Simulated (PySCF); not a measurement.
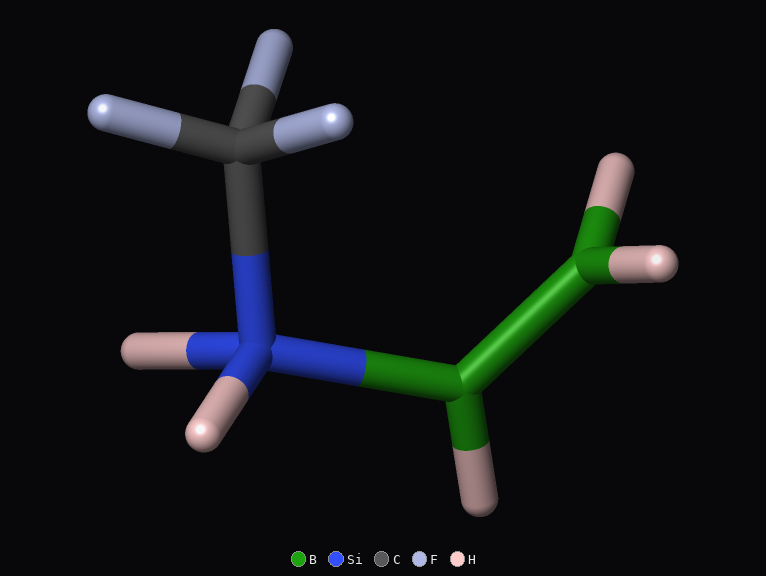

The computed structure is the end point of a GFN2-xTB optimisation. No frequency run is at hand to confirm it as a minimum. Properties computed with B3LYP/def2-SVPD, gas phase (PySCF 2.14.0). Excitations: vertical, linear response.

Computed properties:

The species is CH₅B₂F₃Si (`BB[SiH2]C(F)(F)F`).
- dipole moment: 3.15 D
- HOMO energy (Kohn–Sham orbital): −8.75 eV
- LUMO energy (Kohn–Sham orbital): −3.01 eV
- HOMO–LUMO gap: 5.74 eV
- mean static polarisability: 72.9 bohr³
- lowest vertical singlet excitation: 4.38 eV
- its oscillator strength: 0.000
- brightest of the 8 lowest singlets: 6.32 eV
- its oscillator strength: 0.08

The geometry is semi-empirical. Around B, Si such bond lengths and angles can be off by a tenth of an ångström or more and by several degrees, and values that hang on the shape move with them.

Time and hardware: the TDDFT B3LYP/def2-SVPD run behind this (12 atoms in its input) needed 47 s of wall time on one thread of Arm Neoverse N1, with a peak memory of 0.8 GiB. The host was shared with other jobs.
